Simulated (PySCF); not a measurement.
# NMR shielding calculation of C₃H₈OSSi

- system: C₃H₈OSSi
- method: GIAO PBE0/pcSseg-1 NMR shielding, non-relativistic, gas phase (PySCF 2.14.0)

The geometry comes from this level: GFN2-xTB. Figures and captions count atoms from 1; the log counts them from 0 in places.

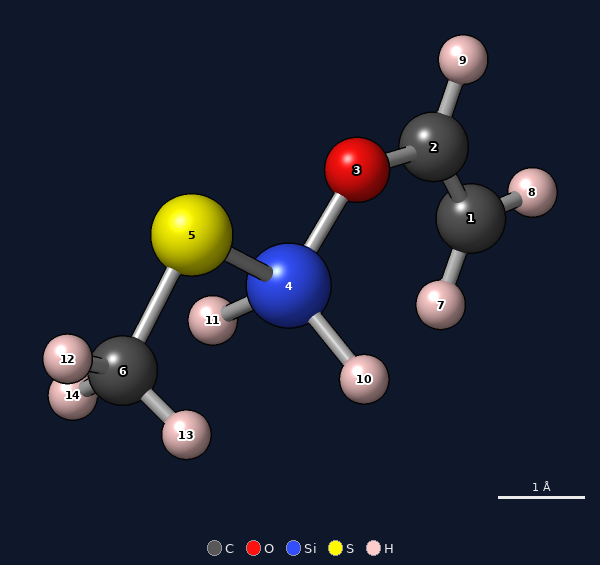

The structure as given in the input (ball-and-stick view, seen at a tilt; atoms are numbered from 1 in the order of the input). Bond lengths as drawn: C–C 1.32 Å, C–H 1.07 to 1.08 Å, C–O 1.34 Å, C–S 1.82 Å, H–Si 1.46 Å, O–Si 1.62 Å and S–Si 2.12 Å.

Input
```
{"job": {"kind": "nmr", "xc": "PBE0", "basis": "pcSseg-1"}, "charge": 0, "multiplicity": 1}
C     -2.927623    -0.079089    -0.583994
C     -2.410863     0.988637    -0.006598
O     -1.112516     1.184360     0.275803
Si     0.177269     0.244212     0.022890
S      1.741745     1.458454     0.792718
C      3.125126     0.340505     0.415785
H     -2.312480    -0.908837    -0.882265
H     -3.981909    -0.147920    -0.771707
H     -3.016438     1.833066     0.299406
H      0.410288    -0.020705    -1.395517
H      0.109300    -1.012166     0.767315
H      4.030155     0.823441     0.766641
H      3.182897     0.178286    -0.655209
H      2.984373    -0.602692     0.932566
```

The first line tells a small driver script what to run in PySCF; the rest is the geometry in Å.

Machine: 1 CPU thread, shared host.

Launched with:
```bash
OMP_NUM_THREADS=1 python <driver script> task.json out
```

What the program printed
```
coarse grid: 12552 points
cycle   1  E = -881.3976003213  dE =  6.931e-01  |g| = 6.294e-01  |ddm| = 3.343e+00
cycle   2  E = -881.3330630121  dE =  6.454e-02  |g| = 8.758e-01  |ddm| = 1.207e+00
cycle   3  E = -881.4731447425  dE = -1.401e-01  |g| = 1.177e-01  |ddm| = 7.574e-01
cycle   4  E = -881.4755417684  dE = -2.397e-03  |g| = 4.656e-02  |ddm| = 1.171e-01
cycle   5  E = -881.4760445334  dE = -5.028e-04  |g| = 1.394e-02  |ddm| = 4.547e-02
cycle   6  E = -881.4760926842  dE = -4.815e-05  |g| = 3.219e-03  |ddm| = 1.396e-02
cycle   7  E = -881.4760950568  dE = -2.373e-06  |g| = 6.041e-04  |ddm| = 3.415e-03
final grid: 111480 points
cycle   8  E = -881.5239441573  dE = -1.770e-05  |g| = 1.046e-02  |ddm| = 2.153e-02
cycle   9  E = -881.5239187465  dE =  2.541e-05  |g| = 1.534e-02  |ddm| = 1.677e-02
cycle  10  E = -881.5239655084  dE = -4.676e-05  |g| = 1.817e-03  |ddm| = 1.137e-02
cycle  11  E = -881.5239662545  dE = -7.461e-07  |g| = 2.837e-04  |ddm| = 1.668e-03
cycle  12  E = -881.5239662729  dE = -1.844e-08  |g| = 9.494e-05  |ddm| = 3.051e-04
cycle  13  E = -881.5239662751  dE = -2.161e-09  |g| = 2.453e-05  |ddm| = 8.957e-05
cycle  14  E = -881.5239662753  dE = -1.587e-10  |g| = 6.201e-06  |ddm| = 3.122e-05
```

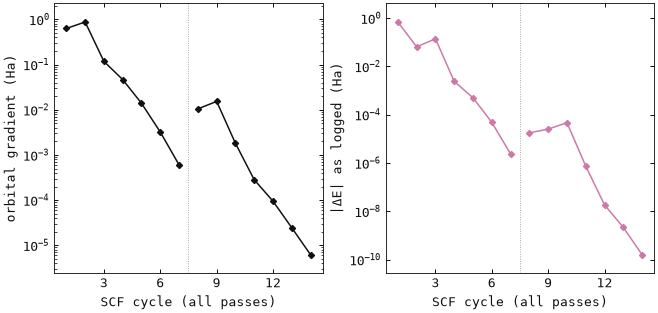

Convergence of the self-consistent field: orbital gradient and size of the energy change against the SCF cycle. The dotted line marks the change from a coarse to the final integration grid. The first 7 cycles use a coarse grid, the final grid takes over at cycle 8, and the field converges after 14 cycles in all.

```
converged SCF energy = -881.5239662753

GIAO shielding tensors (ppm)
atom      isotropic    diamagn.    paramagn.     s11        s22        s33       span
  0 C       91.609     259.555    -167.945     -6.282    119.076    162.034    168.315
  1 C       30.842     244.688    -213.846    -80.179     65.771    106.934    187.113
  2 O      229.270     397.668    -168.398    150.604    240.148    297.057    146.453
  3 Si     362.333     881.701    -519.368    326.364    337.386    423.249     96.885
  4 S      722.076    1059.432    -337.356    612.299    644.358    909.570    297.271
  5 C      179.074     252.102     -73.028    168.445    175.022    193.755     25.310
  6 H       27.383      34.256      -6.873     24.784     25.589     31.777      6.992
  7 H       27.264      27.868      -0.605     25.650     26.074     30.067      4.417
  8 H       25.079      27.315      -2.236     21.450     26.386     27.401      5.950
  9 H       26.261      31.751      -5.490     22.639     25.470     30.673      8.034
 10 H       26.239      31.831      -5.593     22.579     25.396     30.742      8.163
 11 H       29.714      28.257       1.457     24.031     26.957     38.153     14.123
 12 H       29.967      30.621      -0.654     24.073     27.854     37.974     13.901
 13 H       29.991      30.837      -0.846     24.080     27.867     38.027     13.947
```

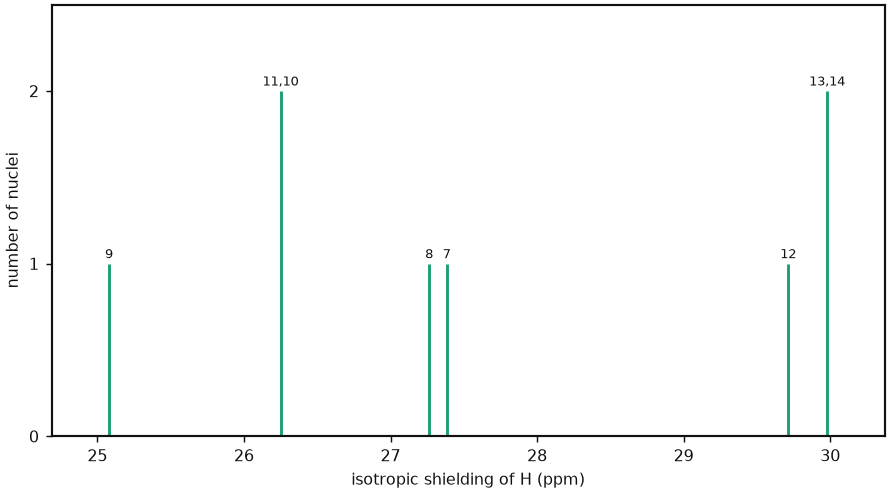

Isotropic shieldings of the hydrogen nuclei in this fixed geometry, labelled by atom number; shielding grows to the right, so chemical shift grows to the left. The least shielded is H9 (25.1 ppm), the most shielded H14 (30.0 ppm).

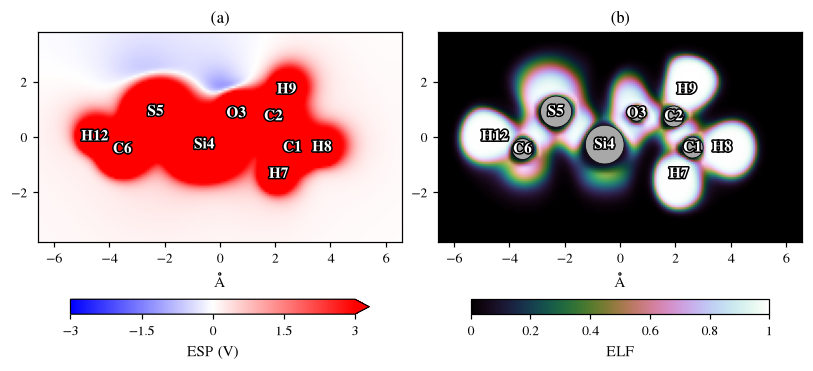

(a) electrostatic potential; (b) ELF on the plane of atoms C1, C2 and H9. Grey discs, where drawn, cover atomic cores. Atoms in the plane: C, O, Si, S and H. C–C (1.32 Å): the ELF peaks at about 0.95 between the atoms (a double or triple bond). C–O (1.34 Å): the ELF peaks at about 0.90 between the atoms, which marks a polar covalent bond. C–S (1.82 Å): the ELF peaks at about 0.90 between the atoms, which marks a shared electron pair.

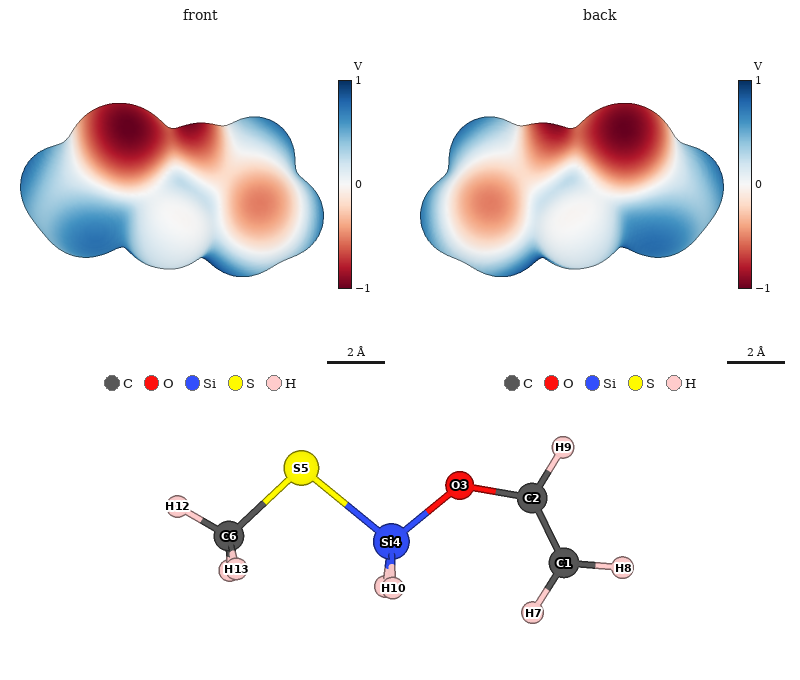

The electrostatic potential painted on the density surface at 0.001 e/bohr³, seen face on and from behind; red is negative and blue positive. The bare structure is drawn below in the same view. A positive charge is drawn to the negative regions and a negative charge to the positive ones. Its dipole moment is 1.93 D.

Summary

| quantity | value |
| --- | --- |
| outcome | converged |
| total energy | −881.523966 hartree |
| HOMO | −6.86 eV |
| LUMO | −0.04 eV |
| dipole moment | 1.93 D |
| isotropic shielding, C | 30.8 to 179.1 ppm |
| isotropic shielding, O | 229.3 ppm |
| isotropic shielding, Si | 362.3 ppm |
| isotropic shielding, S | 722.1 ppm |
| isotropic shielding, H | 25.1 to 30.0 ppm |
| wall time | 24 s |
| peak memory | 0.7 GiB |

Hardware: one thread of Arm Neoverse V2. The machine was shared with other jobs.
